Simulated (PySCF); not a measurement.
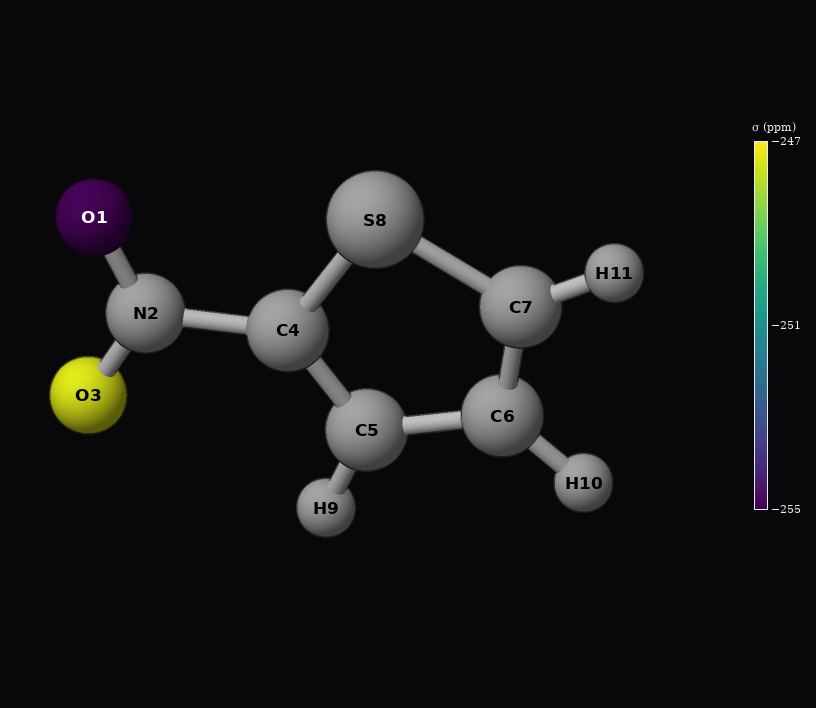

Atoms are coloured by their isotropic NMR shieldings (O only, the others grey). The computed structure is the end point of a PBE0-D3(BJ)/def2-SVP optimisation. No frequency run is at hand to confirm it as a minimum. Properties computed with GIAO PBE0/pcSseg-1 NMR shielding, non-relativistic, IEF-PCM water (PySCF 2.14.0).

Give the isotropic NMR shieldings of the O atoms atom by atom.

```csv
atom,σ (ppm)
O1,−254.9
O3,−247.5
```

Time and hardware: the PBE0/pcSseg-1 NMR shielding run behind this (11 atoms in its input) took 16 s (wall time) on one thread of Arm Neoverse V1, with a peak memory of 0.98 GiB. The host was shared with other jobs, which can slow a run.
